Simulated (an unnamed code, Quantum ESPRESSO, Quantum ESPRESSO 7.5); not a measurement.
## Band edges of Ta2CS2 MXene, 1 layer under strain

Aim: band edges, gap and stiffness of Ta2CS2 MXene, 1 layer under biaxial strain.

Program: Quantum ESPRESSO 7.5. Level of theory: plane-wave DFT, PBE, GBRV ultrasoft pseudopotentials (geometry by the unnamed code with PAW datasets; geometry under PBE). Results are calculated unless marked as measured.

## (1) The starting structure

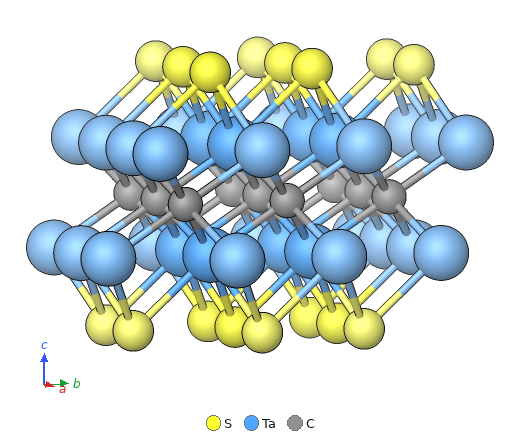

Start, viewed from the side, with the c axis up; sulfur yellow, tantalum blue, carbon grey. 2×2×1 cells are drawn. Some periodic images of atoms are drawn too.

The cell holds 5 atoms: 2 S, 2 Ta and 1 C. Its edges and angles: a = 3.226 Å, b = 3.226 Å, c = 21.116 Å, α = 90.0°, β = 90.0°, γ = 120.0°. It derives from Ta2CS2. Vacuum lies along c.

## (2) Relaxation with the unnamed code

A relaxation in the unnamed code fixes the structure of this slab for the runs on it.

input.yaml

```yaml
crystal:
  lattice:
    - [3.22608, 0.0, 0.0]
    - [-1.61304, 2.7938672346, 0.0]
    - [0.0, 0.0, 21.1163980758]
  atoms:
    - { symbol: S, position: [0.3333333333, 0.6666666667, 0.3551742098] }
    - { symbol: Ta, position: [0.6666666667, 0.3333333333, 0.4397186389] }
    - { symbol: C, position: [0.0, 0.0, 0.5] }
    - { symbol: Ta, position: [0.3333333333, 0.6666666667, 0.5602813611] }
    - { symbol: S, position: [0.6666666667, 0.3333333333, 0.6448257902] }
kpoints:
  mp_grid: { grid: [12, 12, 1] }
hamiltonian:
  xc: pbe
scf:
  occupations: { method: fermi_dirac, width: 0.05 }
  convergence: { dr2_threshold: 1.0e-08 }
efield:
  axis: 3
  dipole_correction: true
  ramp_position: 0.97
  ramp_width: 0.04
relax:
  f_tol: 0.01
  cell: { fix: [c, alpha, beta] }
output:
  write_potential: true
  write_density: true
  volumetric_format: npy
```

On the command line:

```
> dft run input.yaml --threads 4 --pin off --max-ram 8192MiB --backend cpu --events-out ev --progress --plain --runs-dir out
```

Numbers of over 12 decimals in the logs are rounded to 6 here.

What it wrote:

```text
Warning: relax.cell: scf.convergence.dr2_threshold = 1e-8 eV is looser than the 5e-10 eV advised for a relaxation that steers and ends on the stress (1e-10 eV for each atom of the cell: 5). What an SCF threshold leaves in a stress goes as its square root, and in the free energy as the threshold itself, and one threshold admits the most on a small cell: [figures from the program's tests cut] Set scf.convergence.dr2_threshold to 5e-10 eV or tighter. The threshold is an SCF's pass mark: one that does not reach it within its budget of iterations ends unconverged, or closes short of it on a stop that the run arms, and scf.convergence.dr2_threshold's page says what that costs each kind of run
Engine: dft, aarch64-unknown-linux-gnu
Pseudopotentials: kind: paw
Pseudopotential: S, paw, valence charge 6, recommended cutoff 420 eV (normal), S.paw
Pseudopotential: Ta, paw, valence charge 13, recommended cutoff 420 eV (normal), Ta.paw
Pseudopotential: C, paw, valence charge 4, recommended cutoff 420 eV (normal), C.paw
Functional definition: PBE
  parameter kappa = 0.804
  parameter beta = 0.066725
  exchange = pbe_x(kappa = kappa, mu = beta*pi^2/3)
  correlation = pbe_c(beta = beta)
Crystal: 5 atoms, lattice volume = 190.327 Å³
Basis set: ecut = 420 eV, 3791 PW (Γ), exchange–correlation on 48×48×288 points (8 copies of the dense FFT grid, shifted against one another)
Bands: 26, of which v1, the nominal top of the filled ones, is band 21 counted from 1 (20 counted from 0)
Symmetry: 6 space group operations
k-points: 19 of 144 (time reversal used)
Non-local potential: S, projectors of the file, l = 0: 2, l = 1: 2, l = 2: 2
Non-local potential: Ta, projectors of the file, l = 0: 3, l = 1: 2, l = 2: 2, l = 3: 1
Non-local potential: C, projectors of the file, l = 0: 2, l = 1: 2, l = 2: 1
PAW form: soft (Blöchl's): semilocal exchange-correlation on the pseudo side does not see the compensation charge
PAW one-centre angular grid: S, 110 points (default); XC on 64 Gauss nodes
PAW one-centre angular grid: Ta, 590 points (default); XC on 64 Gauss nodes
PAW one-centre angular grid: C, 110 points (default); XC on 64 Gauss nodes
Initial density: superposition of atomic densities (neutral atoms: chi_scale 0, normalization atom), corrected by the library's trained network
Initial wavefunctions: pseudopotential atomic-orbital guess
Functional: x = pbe(κ = 0.804, μ = 0.219515), c = pbe(β = 0.066725)
SCF iter   1: F=—  HF=-21923.843424 eV  |F-HF|=—  |Δ(HF+E_count)|=         —  Δρ=2.49e-3  dr2=6.39e-2  ethr=1.77e-3  p=0.001 e·Å  D=9.58e-4 V/Å  ΔV_dip=-0.02 eV  dr2_dipole=3.71e-5  V_vac-E_F(+/−)=5.43/5.45 eV  ⟨swp⟩=7.9  Hψ=2729  notcnv=0
efield: sawtooth ramp at fractional position 0.9700 (set: `efield.ramp_position`, or a place that a band, a saddle search or an elastic batch's reference lends), width 0.0400; the density the first Hamiltonian is built on has a dipole p = 0.001 e·Å; the dipole correction subtracts the counter field D = 9.58e-4 V/Å, which shifts the + side's vacuum level by -0.02 eV against the − side's; the planar-averaged density in the ramp window peaks in size at 6.9e-5 e/Å³
preconditioner: auto → LDOS  [metal: Δε(μ)=0.068 eV  Ē_g=7.717 eV  σ=0.050 eV  W_gap=0.33  n_scr=14 (ndim 8)  ℏωp=13.7 eV  f_vac=0.552  D(μ)=2.02/eV (n_scr^D=8)  β→1.0]
SCF iter   2: F=—  HF=-21923.839889 eV  |F-HF|=—  |Δ(HF+E_count)|=   3.54e-3  Δρ=8.99e-4  dr2=4.50e-3  ethr=1.52e-4  p=-0.000 e·Å  D=-6.10e-6 V/Å  ΔV_dip=0.00 eV  dr2_dipole=2.71e-9  V_vac-E_F(+/−)=5.30/5.30 eV  ⟨swp⟩=2.9  Hψ=940  notcnv=0  defer=1
SCF iter   3: F=—  HF=-21923.839496 eV  |F-HF|=—  |Δ(HF+E_count)|=   3.93e-4  Δρ=2.97e-4  dr2=6.35e-4  ethr=1.07e-5  p=0.000 e·Å  D=3.76e-5 V/Å  ΔV_dip=-0.00 eV  dr2_dipole=5.11e-8  V_vac-E_F(+/−)=5.33/5.33 eV  ⟨swp⟩=2.2  Hψ=735  notcnv=0  defer=1
SCF iter   4: F=—  HF=-21923.839433 eV  |F-HF|=—  |Δ(HF+E_count)|=   6.33e-5  Δρ=6.63e-5  dr2=1.52e-5  ethr=1.51e-6  p=0.000 e·Å  D=2.28e-6 V/Å  ΔV_dip=-0.00 eV  dr2_dipole=1.11e-9  V_vac-E_F(+/−)=5.31/5.31 eV  ⟨swp⟩=2.1  Hψ=691  notcnv=0  defer=1
SCF iter   5: F=—  HF=-21923.839475 eV  |F-HF|=—  |Δ(HF+E_count)|=   4.25e-5  Δρ=1.95e-5  dr2=3.80e-7  ethr=3.62e-8  p=-0.000 e·Å  D=-3.34e-7 V/Å  ΔV_dip=0.00 eV  dr2_dipole=7.13e-11  V_vac-E_F(+/−)=5.31/5.31 eV  ⟨swp⟩=2.5  Hψ=969  notcnv=0  defer=1
SCF iter   6: F=—  HF=-21923.839456 eV  |F-HF|=—  |Δ(HF+E_count)|=   1.90e-5  Δρ=5.86e-6  dr2=5.38e-8  ethr=9.05e-10  p=-0.000 e·Å  D=-3.76e-7 V/Å  ΔV_dip=0.00 eV  dr2_dipole=3.59e-11  V_vac-E_F(+/−)=5.31/5.31 eV  ⟨swp⟩=2.7  Hψ=1084  notcnv=0  defer=1
SCF iter   7: F=-21923.839456 eV  HF=-21923.839456 eV  |F-HF|=8.17e-9  |Δ(HF+E_count)|=   1.40e-8  Δρ=1.49e-6  dr2=2.28e-9  ethr=2.38e-11  p=0.000 e·Å  D=2.68e-8 V/Å  ΔV_dip=-0.00 eV  dr2_dipole=1.01e-11  V_vac-E_F(+/−)=5.31/5.31 eV  ⟨swp⟩=11.0  Hψ=3855  notcnv=0
SCF 1 converged in 7 iterations: F = -21923.839456 eV  dr2 = 2.28e-9
  greatest PAW one-centre occupation: 0.999 electrons in one spin orbital (limit 2), on the Ta atom at site 1 (counted from 0), in its partial waves of l = 0
relax step   1: F+E_penalty+E_count = -21923.83945613 eV  Δ(F+E_penalty+E_count) = +0.000e0 eV  max|allowed force component| = 1.820e0 eV/Å  Δτ_max = 0.0000 Å  P = -3.643 GPa  Ω = 190.327 Å³  fix = [c, alpha, beta]  reactions: c -9.208 GPa  (7 SCF iters, accepted)
Crystal: 5 atoms, lattice volume = 192.133 Å³
Basis set: ecut = 420 eV, 3839 PW (Γ), exchange–correlation on 48×48×288 points (8 copies of the dense FFT grid, shifted against one another)
Initial density: handed on by an earlier stage of this run
Initial wavefunctions: those handed on with the density
iter 1 solved again at ethr=5.48e-4 eV; its pass at ethr=3.10e-3 eV (dr2=2.30e-1 eV) is discarded
SCF iter   1: F=—  HF=-21924.283768 eV  |F-HF|=—  |Δ(HF+E_count)|=         —  Δρ=7.73e-3  dr2=2.38e-1  ethr=5.48e-4  p=0.000 e·Å  D=3.20e-6 V/Å  ΔV_dip=-0.00 eV  dr2_dipole=8.52e-11  V_vac-E_F(+/−)=5.42/5.42 eV  ⟨swp⟩=1.7  Hψ=3561  notcnv=0
efield: sawtooth ramp at fractional position 0.9700 (set: `efield.ramp_position`, or a place that a band, a saddle search or an elastic batch's reference lends), width 0.0400; the density the first Hamiltonian is built on has a dipole p = 0.000 e·Å; the dipole correction subtracts the counter field D = 3.20e-6 V/Å, which shifts the + side's vacuum level by -0.00 eV against the − side's; the planar-averaged density in the ramp window peaks in size at 5.7e-6 e/Å³
[...]
SCF iter   6: F=—  HF=-21924.282663 eV  |F-HF|=—  |Δ(HF+E_count)|=   2.56e-7  Δρ=3.30e-6  dr2=2.54e-8  ethr=5.90e-10  p=0.000 e·Å  D=2.97e-6 V/Å  ΔV_dip=-0.00 eV  dr2_dipole=1.78e-10  V_vac-E_F(+/−)=5.43/5.43 eV  ⟨swp⟩=2.6  Hψ=961  notcnv=0
SCF iter   7: F=-21924.282663 eV  HF=-21924.282663 eV  |F-HF|=4.89e-9  |Δ(HF+E_count)|=   6.87e-8  Δρ=6.55e-7  dr2=9.90e-10  ethr=2.38e-11  p=0.000 e·Å  D=2.27e-6 V/Å  ΔV_dip=-0.00 eV  dr2_dipole=2.88e-11  V_vac-E_F(+/−)=5.43/5.43 eV  ⟨swp⟩=11.2  Hψ=3917  notcnv=0
SCF 3 converged in 7 iterations: F = -21924.282663 eV  dr2 = 9.90e-10
relax step   3: F+E_penalty+E_count = -21924.28266261 eV  Δ(F+E_penalty+E_count) = -3.160e-2 eV  max|allowed force component| = 3.531e-1 eV/Å  Δτ_max = 0.0666 Å  P = -0.020 GPa  Ω = 198.582 Å³  energy of the carried Pulay correction = -2.016e-3 eV  fix = [c, alpha, beta]  reactions: c +0.379 GPa  (7 SCF iters, accepted)
[...]
relax step   4: F+E_penalty+E_count = -21924.28836471 eV  Δ(F+E_penalty+E_count) = -5.702e-3 eV  max|allowed force component| = 3.170e-2 eV/Å  Δτ_max = 0.0145 Å  P = +0.014 GPa  Ω = 197.466 Å³  energy of the carried Pulay correction = -1.748e-3 eV  fix = [c, alpha, beta]  reactions: c +0.008 GPa  (6 SCF iters, accepted)
[...]
relax step   5: F+E_penalty+E_count = -21924.28839205 eV  Δ(F+E_penalty+E_count) = -2.734e-5 eV  max|allowed force component| = 1.723e-3 eV/Å  Δτ_max = 0.0009 Å  P = +0.001 GPa  Ω = 197.488 Å³  energy of the carried Pulay correction = -1.754e-3 eV  fix = [c, alpha, beta]  reactions: c -0.009 GPa  (5 SCF iters, accepted)
Initial wavefunctions: pseudopotential atomic-orbital guess (no wavefunctions were taken with the density)
iter 1 solved again at ethr=8.87e-8 eV; its pass at ethr=3.10e-3 eV (dr2=3.72e-5 eV) is discarded
SCF iter   1: F=—  HF=-21924.289288 eV  |F-HF|=—  |Δ(HF+E_count)|=         —  Δρ=1.42e-4  dr2=2.23e-6  ethr=8.87e-8  p=0.000 e·Å  D=2.09e-6 V/Å  ΔV_dip=-0.00 eV  dr2_dipole=1.47e-12  V_vac-E_F(+/−)=5.37/5.37 eV  ⟨swp⟩=5.7  Hψ=4928  notcnv=0
efield: sawtooth ramp at fractional position 0.9700 (set: `efield.ramp_position`, or a place that a band, a saddle search or an elastic batch's reference lends), width 0.0400; the density the first Hamiltonian is built on has a dipole p = 0.000 e·Å; the dipole correction subtracts the counter field D = 2.09e-6 V/Å, which shifts the + side's vacuum level by -0.00 eV against the − side's; the planar-averaged density in the ramp window peaks in size at 5.3e-6 e/Å³
preconditioner: auto → LDOS  [metal: Δε(μ)=0.001 eV  Ē_g=8.026 eV  σ=0.050 eV  W_gap=0.01  n_scr=14 (ndim 8)  ℏωp=13.5 eV  f_vac=0.579  D(μ)=2.09/eV (n_scr^D=8)  β→1.0]
SCF iter   2: F=—  HF=-21924.290580 eV  |F-HF|=—  |Δ(HF+E_count)|=   1.29e-3  Δρ=1.11e-5  dr2=2.06e-7  ethr=5.32e-9  p=0.000 e·Å  D=1.50e-6 V/Å  ΔV_dip=-0.00 eV  dr2_dipole=2.70e-11  V_vac-E_F(+/−)=5.37/5.37 eV  ⟨swp⟩=3.5  Hψ=1064  notcnv=0
SCF iter   3: F=—  HF=-21924.290579 eV  |F-HF|=—  |Δ(HF+E_count)|=   6.22e-7  Δρ=2.51e-6  dr2=1.36e-8  ethr=4.91e-10  p=0.000 e·Å  D=1.87e-6 V/Å  ΔV_dip=-0.00 eV  dr2_dipole=6.37e-12  V_vac-E_F(+/−)=5.37/5.37 eV  ⟨swp⟩=2.1  Hψ=739  notcnv=0
SCF iter   4: F=-21924.290580 eV  HF=-21924.290580 eV  |F-HF|=3.23e-8  |Δ(HF+E_count)|=   6.47e-7  Δρ=2.51e-7  dr2=9.81e-11  ethr=2.38e-11  p=0.000 e·Å  D=1.96e-6 V/Å  ΔV_dip=-0.00 eV  dr2_dipole=9.07e-13  V_vac-E_F(+/−)=5.37/5.37 eV  ⟨swp⟩=13.3  Hψ=4095  notcnv=0
SCF 6 converged in 4 iterations: F = -21924.290580 eV  dr2 = 9.81e-11
relax step   6: F+E_penalty+E_count = -21924.29058011 eV  Δ(F+E_penalty+E_count) = -2.188e-3 eV  max|allowed force component| = 1.298e-3 eV/Å  Δτ_max = 0.0000 Å  P = +0.016 GPa  Ω = 197.488 Å³  fix = [c, alpha, beta]  reactions: c -0.000 GPa  stress off target by 2.35e-2 GPa on what of the cell is left free  SCF on the basis re-selected at this cell (its energy is not comparable with the rows above)  (4 SCF iters)
basis re-selected at this cell: Δ(F+E_penalty+E_count) = -2.188e-3 eV, ΔP = +0.015 GPa vs the last step (what re-selecting the basis moved, of the pressure what is left beyond the Pulay correction that the steps carried, after the strain that the cell walked since its last selection, with what the two solves' SCF thresholds leave and, on support functions, any second-order correction that the steps lacked; it is no m [...]
WARN: The input density's exchange-correlation potential varies sharply where the density is thin. Do not read a vacuum level from v_tot or v_xc, or from such a field of the output density. On a cell that repeats whose density bears no net charge and no dipole along the vacuum's axis use v_es (v_loc + v_h of the components); under efield.dipole_correction with no amplitude use v_es + v_field, which holds any external [...]
SCF converged after 4 iterations
Free energy (F): -21924.290580 eV
Harris-Foulkes:  -21924.290580 eV  (|F-HF|=3.23e-8)
Internal energy: -21924.274577 eV  (E = F + TS)
E sigma→0 (E₀):  -21924.282579 eV
Entropy (-TS):   -0.016003 eV (-3.201 meV/atom)
Fermi energy:    2.026678 eV
Dipole field:    D = 0.000003 V/Å  (p = 0.000004 e·Å, saw-weighted, corrected)
Work function:   Φ+ = 5.3727 eV   Φ− = 5.3728 eV
Levels:          The Fermi level and band energies are counted from a zero that moves with the ramp; work functions are not
--- Per-component energies (eV) ---
  E_band       = -762.010873
  E_kinetic    = 1034.541265
  E_local      = -30889.926411  (includes V_loc(G=0)·N_el)
  E_nonlocal   = 111.968259
  E_hartree    = 14934.357632
  E_xc         = -680.788289
  E_vxc        = -644.633950  (∫ρ·V_xc dr)
  E_paw        = -18092.887055  (= ΣΔE_a)
  E_vpaw       = -242.676358  (= ΣTr[D̂ρ^β])
  E_aug_tail   = 0.000349  (compensation charges beyond the density's cutoff)
  E_efield     = 0.000000  (sawtooth field / dipole correction)
  E_vefield    = -0.000029  (∫n·V_field dr)
  E_ewald      = 11658.459673
  E_smearing   = -0.016003  (= −TS)
  E_closure    = -0.000000  (closes the sum)
  Σ components = -21924.290580   (vs F -21924.290580, Δ=0.00e0)
--- Forces (eV/Å), atoms counted from 1 ---
  atom   1  S      0.00000000    -0.00000000     0.00055945
  atom   2  Ta     0.00000000    -0.00000000    -0.00129764
  atom   3  C      0.00000000    -0.00000000    -0.00000083
  atom   4  Ta    -0.00000000     0.00000000     0.00129789
  atom   5  S      0.00000000     0.00000000    -0.00055964
  max |Σ_I F_I| component: 7.64e-7 eV/Å
--- Stress (GPa, compression-positive) ---
        0.023473       0.000000       0.000000
        0.000000       0.023473       0.000000
       -0.000000       0.000000      -0.000026
  P = ⅓ Tr σ = 0.0156 GPa (0.156 kbar)
--- Band table (eV; the first three rows and the last of 19) ---
  k-point 0: bands = [... 17 lower, -0.0736, 1.2907, 1.2907, 1.7334, 1.7334, 1.9598, 3.8294, 3.8294, ... 1 higher]
  k-point 1: bands = [... 17 lower, 0.1753, 0.5835, 0.8063, 1.5066, 2.1484, 2.4234, 3.8061, 3.9969, ... 1 higher]
  k-point 2: bands = [... 17 lower, -0.2304, 0.2110, 0.4000, 0.9747, 2.5050, 2.8848, 3.8623, 4.5311, ... 1 higher]
  k-point 18: bands = [... 17 lower, -1.7208, -1.4367, -1.4367, 2.8698, 2.8698, 2.9609, 5.0163, 5.0163, ... 1 higher]
--- Relaxed structure (5 steps of the walk, 5 accepted, 1 SCFs on fresh bases) ---
  F+E_penalty+E_count = -21924.29058011 eV   max|allowed force component| = 1.298e-3 eV/Å   (the final SCF, on the basis selected at the relaxed cell)
  cell:  # Å, volume = 197.4885 Å³
    - [3.286213, 0.0, 0]
    - [-1.643106, 2.845944, 0]
    - [0, 0, 21.1163980758]
  atoms:
    - { symbol: S, position: [0.333333, 0.666667, 0.366966] }
    - { symbol: Ta, position: [0.666667, 0.333333, 0.443828] }
    - { symbol: C, position: [0, 0, 0.500000] }
    - { symbol: Ta, position: [0.333333, 0.666667, 0.556172] }
    - { symbol: S, position: [0.666667, 0.333333, 0.633034] }
```

The job ended after 10 s (4 threads of Arm Neoverse V2, shared host; peak memory 0.51 GiB; 38 s of CPU time).

Step by step:

| step | energy less that of the first step (eV) | largest force component (eV/Å) | pressure (GPa) | volume (Å³) |
| --- | --- | --- | --- | --- |
| 1 | 0.0000 | 1.8197 | -3.64 | 190.33 |
| 2 | -0.4116 | 0.2240 | 0.58 | 192.13 |
| 3 | -0.4432 | 0.3531 | -0.02 | 198.58 |
| 4 | -0.4489 | 0.0317 | 0.01 | 197.47 |
| 5 | -0.4489 | 0.0017 | 0.00 | 197.49 |
| 6* | -0.4511 | 0.0013 | 0.02 | 197.49 |

Relaxation steps marked * repeat the geometry before them on a plane-wave basis chosen anew for their cell, so energy and pressure can jump there.

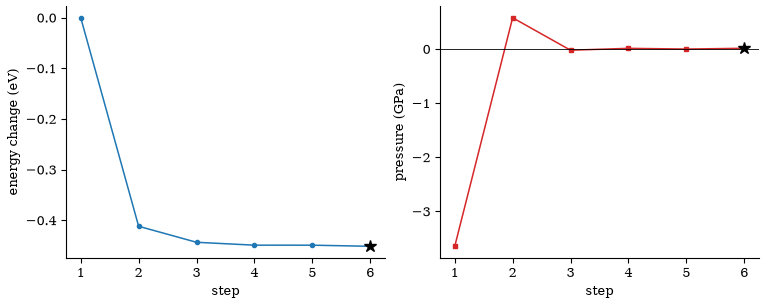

Energy and pressure along the relaxation. Stars mark steps on a basis chosen anew.

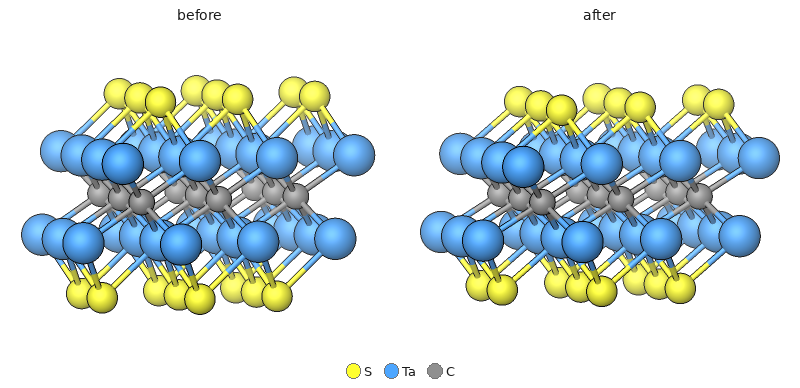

Before and after, at one scale.

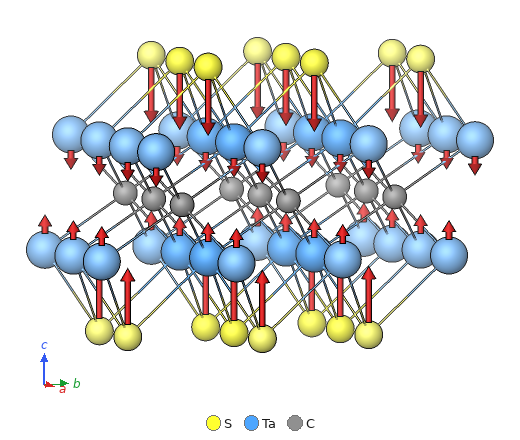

Displacements in the relaxation, exaggerated, measured against the changing cell; the longest in the cell stands for 0.25 Å. 2×2×1 cells are drawn. Some periodic images of atoms are drawn too.

| cell as run | before | after | change |
| --- | --- | --- | --- |
| a (Å) | 3.226 | 3.286 | +1.9 % |
| b (Å) | 3.226 | 3.286 | +1.9 % |

The atoms that moved most (Å, along periodic axes as changes of fractional coordinates times the final cell, across vacuum about the mean position):

| atom | dx | dy | dz | length |
| --- | --- | --- | --- | --- |
| S1 | 0.000 | 0.000 | 0.249 | 0.249 |
| S5 | 0.000 | 0.000 | -0.249 | 0.249 |
| Ta4 | 0.000 | 0.000 | -0.087 | 0.087 |
| Ta2 | 0.000 | 0.000 | 0.087 | 0.087 |

The relaxed structure:

```xyz
5
Lattice="3.2862 0.0000 0.0000 -1.6431 2.8459 0.0000 0.0000 0.0000 21.1164" Properties=species:S:1:pos:R:3
S     0.0000    1.8973    7.7490
Ta    1.6431    0.9486    9.3720
C     0.0000    0.0000   10.5582
Ta    0.0000    1.8973   11.7444
S     1.6431    0.9486   13.3674
```

Numbers from this step:

```
free energy                     : -21924.2906 eV
energy at zero smearing         : -21924.2826 eV
smearing term TS                : 0.01600 eV
Fermi energy                    : 2.027 eV
symmetry operations             : 6
work function of the upper face : 5.373 eV
work function of the lower face : 5.373 eV
dipole along the normal         : 3.55e-6 e·Å
```

(Part 1 of 2 ends here.)

[Logs are printed without paths, hosts, clocks, repeated set-up lines and the standing remarks that a program may print on its own settings, such as how far it seeks lower states.]

[Hosts, paths, dates, database ids (printed as entryN), source tags and the programs' standing remarks are cut or masked in the printed files.]

[Maps of the electrostatic potential energy from the unnamed code leave out the sawtooth potential of an applied field or a dipole correction, so their vacuum need not be flat; planar profiles and work functions include it.]
